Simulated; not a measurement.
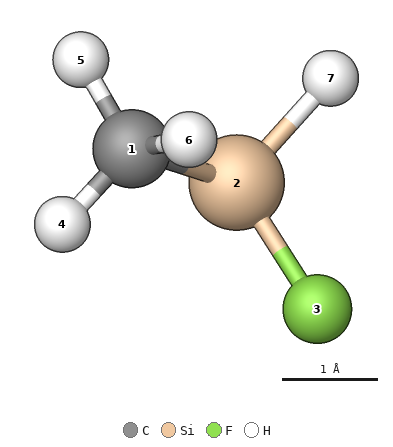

Fig. 1: The structure as given in the input (ball-and-stick view, seen at a tilt; atoms are numbered from 1 in the order of the input). Bond lengths as drawn: C–H 1.09 Å, C–Si 1.86 Å, F–Si 1.61 Å and H–Si 1.49 Å.

# CH4FSi (charge −1): geometry relaxation

CH4FSi, charge −1, computed with wB97X-V/def2-SVP, RKS.

The geometry comes from this level: PBE0-D4/def2-TZVP. Figures and captions count atoms from 1; the log counts them from 0 in places.

### Input
```yaml
crystal:
  periodic: [false, false, false]
  atoms:
    - {symbol: C, position_ang: [-0.653500, 0.389500, -0.298000]}
    - {symbol: Si, position_ang: [0.917400, -0.594100, -0.104100]}
    - {symbol: F, position_ang: [0.640700, -1.812800, 0.909600]}
    - {symbol: H, position_ang: [-1.444900, -0.207800, -0.754100]}
    - {symbol: H, position_ang: [-0.470200, 1.260900, -0.931700]}
    - {symbol: H, position_ang: [-1.000700, 0.738300, 0.679600]}
    - {symbol: H, position_ang: [2.011300, 0.226000, 0.498700]}
basis:
  gaussian: {orbitals: def2-SVP}
hamiltonian: {xc: {name: wB97X-V}}
relax: {}
total_charge: -1
```

Hardware: 1 thread of Arm Neoverse V2, 24 GiB of memory available, shared host.

Run as:
```bash
dft run job.yaml --threads 1 --pin off --max-ram 3480MiB --events-out events.jsonl --progress --plain --runs-dir runs
```

### Output
```
The last accepted step is kept in runs//last_step.txt (removed where the run ends without a failure and the disk answers)
Functional definition: wB97X-V
  name "wB97X-V"
  parameter omega = 0.3/bohr
  parameter cx = 0.167
  parameter cx1 = 0.603
  parameter cx2 = 1.194
  parameter css0 = 0.556
  parameter css1 = -0.257
  parameter cos0 = 1.219
  parameter cos1 = -1.850
  parameter b = 6.0
  parameter c = 0.01
  exchange = spin_sum(e_x_unif_sr(omega)*poly(b97_u_x, 1 - cx, cx1, cx2)) + cx*exact_x_sr(omega) + exact_x_lr(omega)
  correlation = spin_sum(e_c_pw_same_spin*poly(b97_u_same, css0, css1))
      + integral(e_c_pw_opposite_spin*poly(b97_u_opposite, cos0, cos1)) + vv10(b, c)
689 factors; integrals over basis functions are off by at most 3.8e-4 eV
247 factors; integrals over basis functions are off by at most 4.5e-7 eV
mean field evaluation 1: about -11687.8650 eV, gradient 2.0e1 eV
mean field evaluation 2: about -11688.5080 eV, gradient 1.5e1 eV
mean field evaluation 4: about -11688.9311 eV, gradient 8.6e-1 eV
mean field evaluation 8: about -11688.9421 eV, gradient 2.0e-2 eV
mean field evaluation 16: about -11688.9421 eV, gradient 2.9e-5 eV
mean field -11688.94211705 eV, -429.5606997519 hartree, gradient 2.9e-5 eV, S^2 0.000000; 0 other end points of the search recorded, 0 dependent functions left out
the calculation of the forces begins
reference -11688.94211555 eV, -429.5606996969 hartree; 17, 17 occupied and 49, 49 virtual orbitals, 689 factors
relax step   1: F+E_penalty+E_count = -11688.94211705 eV  Δ(F+E_penalty+E_count) = +0.000e0 eV  max|allowed force component| = 5.345e0 eV/Å  Δτ_max = 0.0000 Å  (25 SCF iters, accepted)
these checks for a lower state are left out or cut short: starts, cluster_reference, orbital_swaps, neighbouring_geometries, increment
689 factors; integrals over basis functions are off by at most 4.4e-4 eV
247 factors; integrals over basis functions are off by at most 4.7e-7 eV
mean field -11689.74804411 eV, -429.5903170253 hartree, gradient 1.2e-5 eV, S^2 0.000000; 0 other end points of the search recorded, 0 dependent functions left out
the calculation of the forces begins
reference -11689.74804263 eV, -429.5903169708 hartree; 17, 17 occupied and 49, 49 virtual orbitals, 689 factors
relax step   2: F+E_penalty+E_count = -11689.74804411 eV  Δ(F+E_penalty+E_count) = -8.059e-1 eV  max|allowed force component| = 1.260e0 eV/Å  Δτ_max = 0.1947 Å  (30 SCF iters, accepted)
these checks for a lower state are left out or cut short: starts, cluster_reference, orbital_swaps, neighbouring_geometries, increment
689 factors; integrals over basis functions are off by at most 4.6e-4 eV
247 factors; integrals over basis functions are off by at most 4.6e-7 eV
mean field -11689.81913940 eV, -429.5929297290 hartree, gradient 7.4e-5 eV, S^2 0.000000; 0 other end points of the search recorded, 0 dependent functions left out
the calculation of the forces begins
reference -11689.81913793 eV, -429.5929296748 hartree; 17, 17 occupied and 49, 49 virtual orbitals, 689 factors
relax step   3: F+E_penalty+E_count = -11689.81913940 eV  Δ(F+E_penalty+E_count) = -7.110e-2 eV  max|allowed force component| = 2.912e-1 eV/Å  Δτ_max = 0.0679 Å  (26 SCF iters, accepted)
these checks for a lower state are left out or cut short: starts, cluster_reference, orbital_swaps, neighbouring_geometries, increment
689 factors; integrals over basis functions are off by at most 4.6e-4 eV
247 factors; integrals over basis functions are off by at most 4.5e-7 eV
mean field evaluation 32: about -11689.8310 eV, gradient 1.2e-5 eV
mean field -11689.83102838 eV, -429.5933666410 hartree, gradient 5.4e-5 eV, S^2 0.000000; 0 other end points of the search recorded, 0 dependent functions left out
the calculation of the forces begins
reference -11689.83102691 eV, -429.5933665868 hartree; 17, 17 occupied and 49, 49 virtual orbitals, 689 factors
relax step   4: F+E_penalty+E_count = -11689.83102838 eV  Δ(F+E_penalty+E_count) = -1.189e-2 eV  max|allowed force component| = 1.245e-1 eV/Å  Δτ_max = 0.0332 Å  (27 SCF iters, accepted)
these checks for a lower state are left out or cut short: starts, cluster_reference, orbital_swaps, neighbouring_geometries, increment
689 factors; integrals over basis functions are off by at most 4.5e-4 eV
247 factors; integrals over basis functions are off by at most 4.5e-7 eV
mean field -11689.82863986 eV, -429.5932788645 hartree, gradient 5.5e-5 eV, S^2 0.000000; 0 other end points of the search recorded, 0 dependent functions left out
the calculation of the forces begins
reference -11689.82863839 eV, -429.5932788104 hartree; 17, 17 occupied and 49, 49 virtual orbitals, 689 factors
relax step   5: F+E_penalty+E_count = -11689.82863986 eV  Δ(F+E_penalty+E_count) = +2.389e-3 eV  max|allowed force component| = 3.384e-1 eV/Å  Δτ_max = 0.0688 Å  (26 SCF iters, rejected (line search))
these checks for a lower state are left out or cut short: starts, cluster_reference, orbital_swaps, neighbouring_geometries, increment
689 factors; integrals over basis functions are off by at most 4.6e-4 eV
247 factors; integrals over basis functions are off by at most 4.4e-7 eV
mean field -11689.83390952 eV, -429.5934725208 hartree, gradient 5.5e-5 eV, S^2 0.000000; 0 other end points of the search recorded, 0 dependent functions left out
the calculation of the forces begins
reference -11689.83390805 eV, -429.5934724667 hartree; 17, 17 occupied and 49, 49 virtual orbitals, 689 factors
relax step   6: F+E_penalty+E_count = -11689.83390952 eV  Δ(F+E_penalty+E_count) = -2.881e-3 eV  max|allowed force component| = 6.812e-2 eV/Å  Δτ_max = 0.0344 Å  (27 SCF iters, accepted)
these checks for a lower state are left out or cut short: starts, cluster_reference, orbital_swaps, neighbouring_geometries, increment
689 factors; integrals over basis functions are off by at most 4.6e-4 eV
247 factors; integrals over basis functions are off by at most 4.5e-7 eV
mean field -11689.83473979 eV, -429.5935030328 hartree, gradient 5.9e-5 eV, S^2 0.000000; 0 other end points of the search recorded, 0 dependent functions left out
the calculation of the forces begins
reference -11689.83473832 eV, -429.5935029787 hartree; 17, 17 occupied and 49, 49 virtual orbitals, 689 factors
relax step   7: F+E_penalty+E_count = -11689.83473979 eV  Δ(F+E_penalty+E_count) = -8.303e-4 eV  max|allowed force component| = 2.216e-2 eV/Å  Δτ_max = 0.0151 Å  (26 SCF iters, accepted)
these checks for a lower state are left out or cut short: starts, cluster_reference, orbital_swaps, neighbouring_geometries, increment
689 factors; integrals over basis functions are off by at most 4.6e-4 eV
247 factors; integrals over basis functions are off by at most 4.5e-7 eV
mean field -11689.83479511 eV, -429.5935050657 hartree, gradient 1.5e-5 eV, S^2 0.000000; 0 other end points of the search recorded, 0 dependent functions left out
the calculation of the forces begins
reference -11689.83479364 eV, -429.5935050116 hartree; 17, 17 occupied and 49, 49 virtual orbitals, 689 factors
relax step   8: F+E_penalty+E_count = -11689.83479511 eV  Δ(F+E_penalty+E_count) = -5.532e-5 eV  max|allowed force component| = 1.011e-2 eV/Å  Δτ_max = 0.0079 Å  (24 SCF iters, accepted)
these checks for a lower state are left out or cut short: starts, cluster_reference, orbital_swaps, neighbouring_geometries, increment
689 factors; integrals over basis functions are off by at most 4.6e-4 eV
247 factors; integrals over basis functions are off by at most 4.5e-7 eV
mean field -11689.83481959 eV, -429.5935059652 hartree, gradient 6.6e-5 eV, S^2 0.000000; 0 other end points of the search recorded, 0 dependent functions left out
the calculation of the forces begins
reference -11689.83481812 eV, -429.5935059112 hartree; 17, 17 occupied and 49, 49 virtual orbitals, 689 factors
relax step   9: F+E_penalty+E_count = -11689.83481959 eV  Δ(F+E_penalty+E_count) = -2.448e-5 eV  max|allowed force component| = 3.149e-3 eV/Å  Δτ_max = 0.0030 Å  (20 SCF iters, accepted)
689 factors; integrals over basis functions are off by at most 4.6e-4 eV
247 factors; integrals over basis functions are off by at most 4.5e-7 eV
mean field evaluation 64: about -11689.8239 eV, gradient 9.0e-1 eV
```

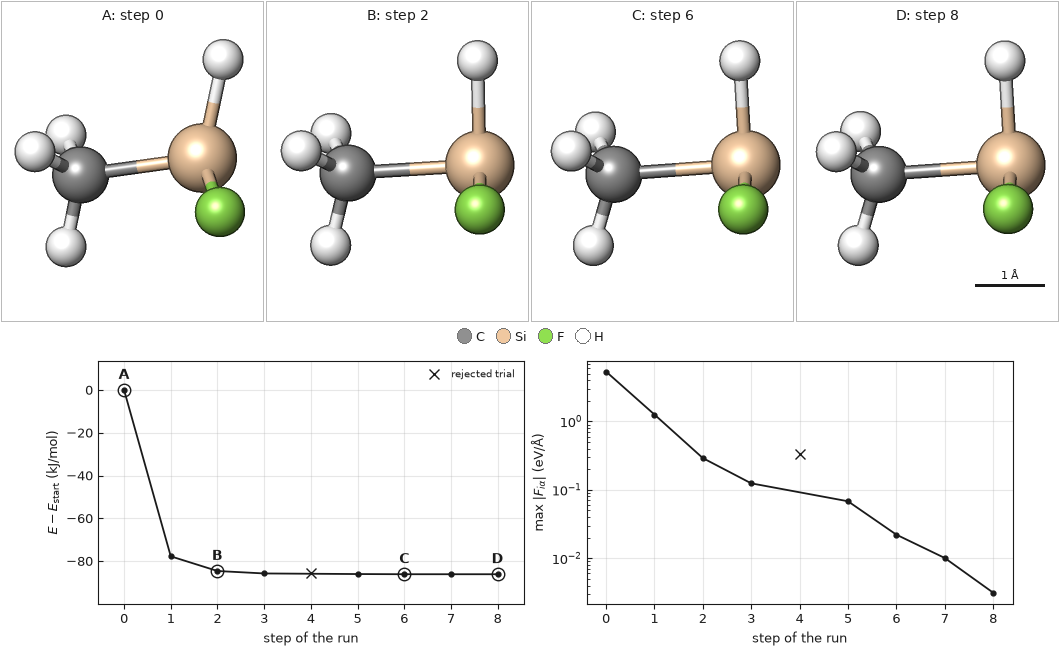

Fig. 2: Frames of the relaxation (ball-and-stick view, seen at a tilt) above the curves, on which the letters mark them (the first geometry is step 0 here and step 1 in the log).

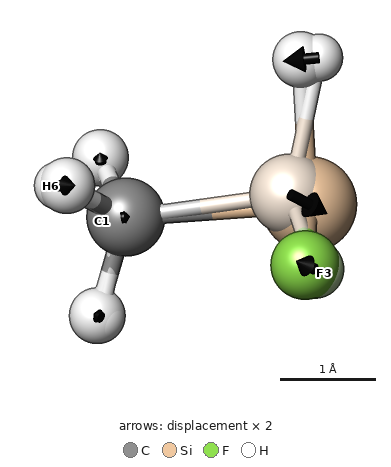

Fig. 3: Start (faint) and end (solid) with the displacements as black arrows, magnified 2 times (ball-and-stick view, seen at a tilt). The two geometries are laid on each other by the best rigid fit. The energy falls by 86.1 kJ/mol in 8 geometry steps. Largest force component: 5.3 eV/Å at the start, 0.0031 eV/Å at the end. The line search rejected the trial step at point 4 (counted from 0) and went back. The atom that moves furthest after the best rigid fit is Si2 (0.26 Å). By element the largest moves are Si 0.26 Å, H 0.20 Å, F 0.14 Å, C 0.05 Å. Distances before and after: Si2–F3 1.609 → 1.714 Å, C1–Si2 1.864 → 1.968 Å, Si2–H7 1.494 → 1.570 Å, C1–H4 1.091 → 1.108 Å. Among the angles that change: C1–Si2–H7 111.7° → 93.3°, C1–Si2–F3 108.7° → 97.2°, F3–Si2–H7 106.7° → 98.1°. (Atoms are counted from 1 in the order of the input.)

```
mean field -11689.83481959 eV, -429.5935059652 hartree, gradient 6.6e-5 eV, S^2 0.000000; 1 other end points of the search recorded, 0 dependent functions left out
the calculation of the forces begins
reference -11689.83481812 eV, -429.5935059112 hartree; 17, 17 occupied and 49, 49 virtual orbitals, 689 factors
Total energy: -11689.83481812 eV, -429.5935059112 hartree
Atom 0 at    -0.611359     0.366930    -0.298548 Å, force     0.002271    -0.002807     0.000191 eV/Å
Atom 1 at     1.016491    -0.738403    -0.295751 Å, force    -0.002453    -0.003149     0.001463 eV/Å
Atom 2 at     0.585147    -1.752767     1.016829 Å, force     0.001855     0.000480    -0.001578 eV/Å
Atom 3 at    -1.465960    -0.158968    -0.768344 Å, force    -0.000971    -0.000472    -0.000958 eV/Å
Atom 4 at    -0.444093     1.293387    -0.884846 Å, force    -0.000362     0.001843     0.001991 eV/Å
Atom 5 at    -0.925466     0.664685     0.721256 Å, force     0.000839     0.002523    -0.001476 eV/Å
Atom 6 at     1.845340     0.325136     0.509404 Å, force    -0.001179     0.001583     0.000368 eV/Å
Dipole moment:    -0.446782     0.138919     0.142822 e Å
```

### Trajectory as extended XYZ (Å, eV, eV/Å), 9 frames, from step=1 to step=9
```
7
Properties=species:S:1:pos:R:3:forces:R:3 step=1 energy=-11688.94212
C    -0.6535    0.3895   -0.2980   -0.4500   0.7125   1.4046
Si    0.9174   -0.5941   -0.1041    2.3471  -0.6392  -5.3445
F     0.6407   -1.8128    0.9096   -0.9017  -1.5223   2.6648
H    -1.4449   -0.2078   -0.7541   -0.1973  -0.2626  -0.1862
H    -0.4702    1.2609   -0.9317    0.1231   0.2779  -0.2452
H    -1.0007    0.7383    0.6796   -0.7417   0.4755   0.3962
H     2.0113    0.2260    0.4987   -0.1796   0.9582   1.3104
7
Properties=species:S:1:pos:R:3:forces:R:3 step=2 energy=-11689.74804
C    -0.6264    0.3873   -0.2672   -0.2411   0.1624   0.1889
Si    0.9747   -0.6869   -0.2654    0.9696   0.0874  -1.2600
F     0.6238   -1.7661    0.9531   -0.3821  -0.6769   0.9492
H    -1.4290   -0.2020   -0.7427   -0.1450  -0.0275  -0.0436
H    -0.4595    1.2611   -0.9185    0.0127   0.1856  -0.0947
H    -1.0167    0.7507    0.7012    0.0097   0.0422   0.1455
H     1.9332    0.2559    0.5395   -0.2238   0.2268   0.1145
7
Properties=species:S:1:pos:R:3:forces:R:3 step=3 energy=-11689.81914
C    -0.6109    0.3806   -0.2722   -0.1900  -0.0097  -0.1962
Si    1.0040   -0.7241   -0.3061    0.2912   0.2185   0.0905
F     0.5992   -1.7609    0.9813   -0.0890  -0.2312   0.1664
H    -1.4361   -0.1887   -0.7459   -0.0620   0.0495   0.0340
H    -0.4561    1.2736   -0.9102    0.0035   0.0620   0.0142
H    -0.9773    0.7253    0.7158    0.1290  -0.0485   0.0295
H     1.8772    0.2943    0.5373   -0.0827  -0.0404  -0.1385
7
Properties=species:S:1:pos:R:3:forces:R:3 step=4 energy=-11689.83103
C    -0.6109    0.3777   -0.2848   -0.0925  -0.0313  -0.0944
Si    1.0178   -0.7246   -0.2982    0.0611   0.0164   0.1245
F     0.5903   -1.7810    0.9858    0.0098   0.0601  -0.0495
H    -1.4543   -0.1800   -0.7429    0.0145   0.0370   0.0436
H    -0.4602    1.2784   -0.9157    0.0146   0.0048   0.0403
H    -0.9455    0.7158    0.7172    0.0647  -0.0320  -0.0171
H     1.8628    0.3138    0.5386   -0.0723  -0.0551  -0.0474
7
Properties=species:S:1:pos:R:3:forces:R:3 step=5 energy=-11689.82864 accepted=F
C    -0.6181    0.3647   -0.3131    0.2731   0.1091   0.3384
Si    1.0166   -0.7308   -0.2865    0.0953  -0.1023  -0.1908
F     0.5835   -1.7623    1.0115   -0.0310   0.0702   0.0275
H    -1.4781   -0.1564   -0.7590   -0.1507  -0.1293  -0.1291
H    -0.4530    1.2939   -0.8912    0.0063   0.0279  -0.0683
H    -0.9024    0.6621    0.7147   -0.0910   0.0256   0.0109
H     1.8516    0.3288    0.5236   -0.1021  -0.0013   0.0114
7
Properties=species:S:1:pos:R:3:forces:R:3 step=6 energy=-11689.83391
C    -0.6083    0.3715   -0.2932   -0.0681   0.0051  -0.0517
Si    1.0194   -0.7304   -0.2972   -0.0285  -0.0613   0.0012
F     0.5854   -1.7615    1.0024    0.0030   0.0008  -0.0133
H    -1.4584   -0.1707   -0.7554    0.0076   0.0261   0.0232
H    -0.4527    1.2884   -0.8992    0.0061  -0.0133   0.0244
H    -0.9281    0.6863    0.7208    0.0264  -0.0182  -0.0206
H     1.8428    0.3163    0.5217    0.0535   0.0608   0.0369
7
Properties=species:S:1:pos:R:3:forces:R:3 step=7 energy=-11689.83474
C    -0.6107    0.3677   -0.2986    0.0072   0.0188   0.0074
Si    1.0192   -0.7343   -0.2963   -0.0105  -0.0222   0.0049
F     0.5828   -1.7566    1.0091    0.0056   0.0042  -0.0078
H    -1.4660   -0.1637   -0.7605   -0.0021  -0.0036  -0.0037
H    -0.4494    1.2908   -0.8922    0.0008  -0.0041   0.0027
H    -0.9211    0.6730    0.7202   -0.0010  -0.0048  -0.0047
H     1.8451    0.3231    0.5184   -0.0002   0.0115   0.0013
7
Properties=species:S:1:pos:R:3:forces:R:3 step=8 energy=-11689.83480
C    -0.6108    0.3671   -0.2985    0.0025   0.0098   0.0021
Si    1.0172   -0.7374   -0.2962   -0.0064  -0.0101   0.0076
F     0.5833   -1.7523    1.0155    0.0052  -0.0005  -0.0054
H    -1.4646   -0.1612   -0.7668   -0.0058   0.0007  -0.0033
H    -0.4463    1.2938   -0.8855    0.0007  -0.0032  -0.0017
H    -0.9251    0.6663    0.7209    0.0026  -0.0038  -0.0010
H     1.8464    0.3238    0.5107    0.0012   0.0071   0.0016
7
Properties=species:S:1:pos:R:3:forces:R:3 step=9 energy=-11689.83482
C    -0.6114    0.3669   -0.2985    0.0023  -0.0028   0.0002
Si    1.0165   -0.7384   -0.2958   -0.0025  -0.0031   0.0015
F     0.5851   -1.7528    1.0168    0.0019   0.0005  -0.0016
H    -1.4660   -0.1590   -0.7683   -0.0010  -0.0005  -0.0010
H    -0.4441    1.2934   -0.8848   -0.0004   0.0018   0.0020
H    -0.9255    0.6647    0.7213    0.0008   0.0025  -0.0015
H     1.8453    0.3251    0.5094   -0.0012   0.0016   0.0004
```

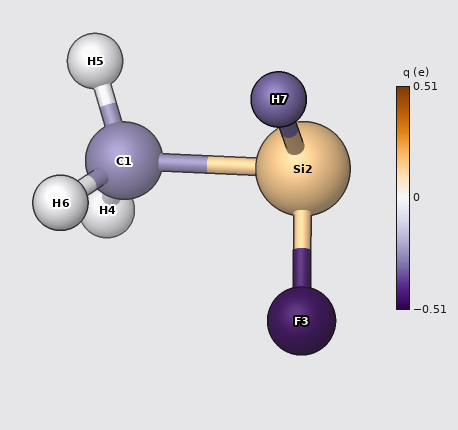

Fig. 4: Mulliken charges, as the colour of each atom (ball-and-stick view, seen at a tilt; atoms are numbered from 1 in the order of the input). By element: C −0.29, Si +0.17, F −0.49 and H −0.32 to −0.02 e.

### Results in brief

```tsv
quantity	value
outcome	converged
total energy	−429.593506 hartree
basis functions	66
largest force	0.004 eV/Å
SCF solution under orbital rotations	stable
wall time	48 s
peak memory	0.17 GiB
```
